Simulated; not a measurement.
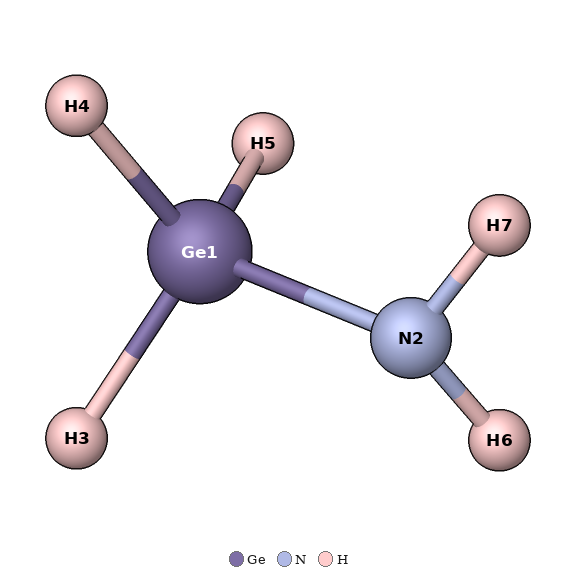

Sticks follow a distance rule. Harmonic vibrations computed with RKS PBE0-D4/def2-TZVP at a stationary point of the same level.

Q: Minimum or transition state?

A: A minimum: no imaginary frequency, and the lowest mode lies at 173 cm⁻¹.

Q: How many vibrational modes are there, and where do they lie?

A: 15 modes: 173, 540, 576, 641, 709, 857, 883, 890, 946, 1585, 2102, 2165, 2170, 3555, 3647 cm⁻¹.

The PBE0-D4/def2-TZVP vibrational analysis behind this (7 atoms in its input) took 80 s of wall time on 4 threads of AMD EPYC. The host was shared, so the time is rough. The program was a development build.
